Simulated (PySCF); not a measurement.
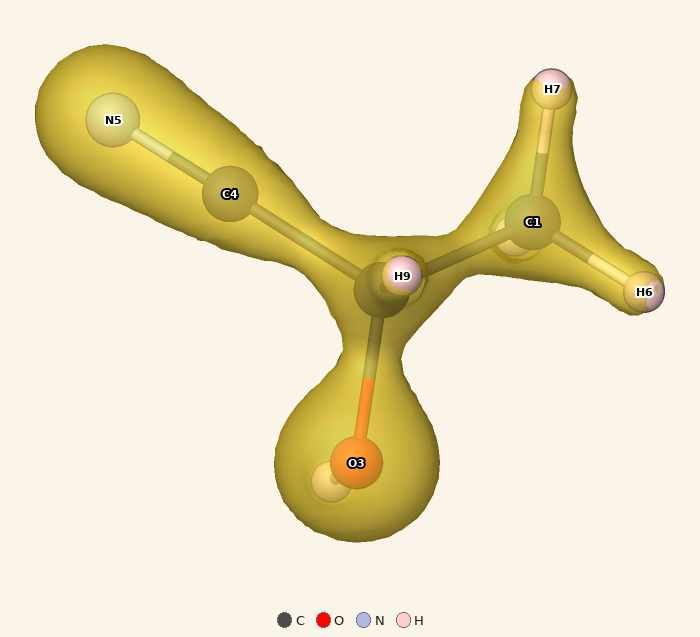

The picture shows: C₃H₅NO (SMILES C[C@H](O)C#N). Isosurface of the total electron density at 1.5 e/Å³ (yellow), seen across its widest extent.

Geometry: PBE0-D3(BJ)/def2-TZVP.

The calculation used PBE0/pcSseg-2, SCF density, gas phase, non-relativistic (PySCF).

The calculation's input:

```
{"job": {"kind": "nmr", "xc": "PBE0", "basis": "pcSseg-2"}, "charge": 0, "multiplicity": 1}
C     -1.071458    -0.253156    -0.012012
C      0.325651     0.165528     0.416664
O      0.602824     1.517399     0.147073
C      1.335722    -0.713599    -0.197043
N      2.106658    -1.390409    -0.715646
H     -1.801222     0.386948     0.484283
H     -1.265299    -1.293490     0.254678
H     -1.186576    -0.152082    -1.093622
H      0.423326     0.061330     1.500965
H      0.583498     1.652697    -0.805671
```

Run with:

```sh
OMP_NUM_THREADS=1 python probes_run.py task.json out
```

**How is the density connected at this value?**

At this value the surface is in one piece. It bridges the sampled C–N (1.15 Å), C–O (1.41 Å), C–C (1.47 Å) and O–H (0.96 Å) contacts, where the density stays above the isovalue. On the grid the lowest density along these lines, outside the cores, is 3.4 e/Å³ (C–N, 1.15 Å), 1.8 e/Å³ (C–O, 1.41 Å), 1.8 e/Å³ (C–C, 1.47 Å) and 2.5 e/Å³ (O–H, 0.96 Å).

Timing: the PBE0/pcSseg-2 NMR shielding run behind this (10 atoms in its input) took 45 s on one thread of Arm Neoverse N1, with a peak memory of 0.88 GiB. The host was shared with other jobs.
